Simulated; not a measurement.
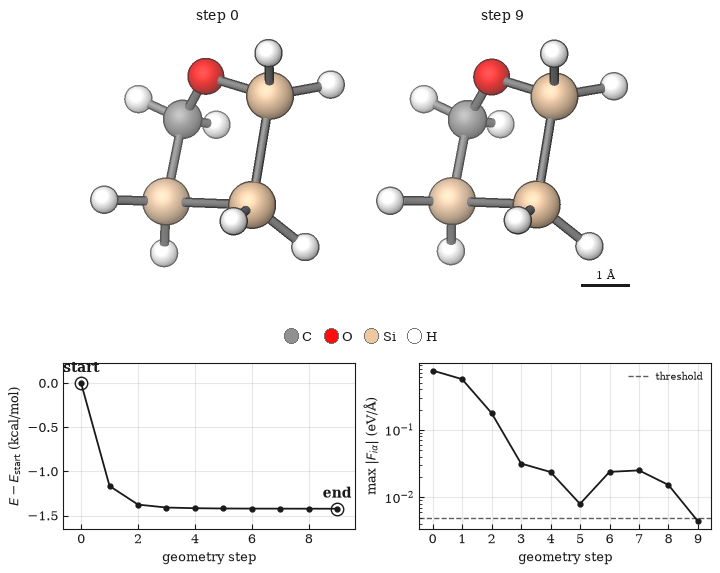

First and last geometry of a relaxation of CH$_{8}$OSi$_{3}$, with the history of the run. A ball-and-stick model, seen from a free direction.

The start comes from PBE-D4/def2-SVP.

These are results of an electronic-structure code, RKS PBE0-D4/def2-TZVP, not measurements.

Input
```yaml
crystal:
  periodic: [false, false, false]
  atoms:
    - {symbol: C, position_ang: [-0.749711, 1.335549, -0.434133]}
    - {symbol: O, position_ang: [-0.505652, 0.423507, -1.504888]}
    - {symbol: Si, position_ang: [-0.386400, -1.245159, -1.195293]}
    - {symbol: Si, position_ang: [0.781129, -1.247949, 0.864775]}
    - {symbol: Si, position_ang: [0.570331, 1.097934, 0.969884]}
    - {symbol: H, position_ang: [-1.775503, 1.212732, -0.008679]}
    - {symbol: H, position_ang: [-0.698564, 2.366984, -0.844636]}
    - {symbol: H, position_ang: [-1.753986, -1.872923, -1.057081]}
    - {symbol: H, position_ang: [0.313479, -1.842018, -2.380478]}
    - {symbol: H, position_ang: [2.203774, -1.725874, 0.769540]}
    - {symbol: H, position_ang: [0.067674, -1.968041, 1.977166]}
    - {symbol: H, position_ang: [1.857336, 1.771044, 0.573934]}
    - {symbol: H, position_ang: [0.096392, 1.659515, 2.284790]}
basis:
  gaussian: {orbitals: def2-TZVP}
hamiltonian: {xc: pbe0, dispersion: d4}
relax: {f_tol: 0.005, max_steps: 150}
```

Launched with:
```bash
dft run in.yaml --threads 4 --pin off --events-out ev --progress --plain --max-ram 10444MiB
```

What do the curves and the structures tell?

It converged. The energy falls by 1.42 kcal/mol in 9 geometry steps. Largest force component: 0.76 eV/Å at the start, 0.0044 eV/Å at the end. The largest moves after the best rigid fit, 0.059 Å, are those of H8 and H13. Largest moves by element: H 0.059 Å, Si 0.026 Å, O 0.026 Å, C 0.022 Å. Some distances before and after: O2–Si3 1.701 → 1.660 Å, C1–Si5 1.942 → 1.917 Å, Si3–H8 1.511 → 1.492 Å, C1–H6 1.117 → 1.098 Å. The run took 47 s on 4 threads of Intel Xeon Platinum 8375C @ 2.90GHz, with other jobs on the host.
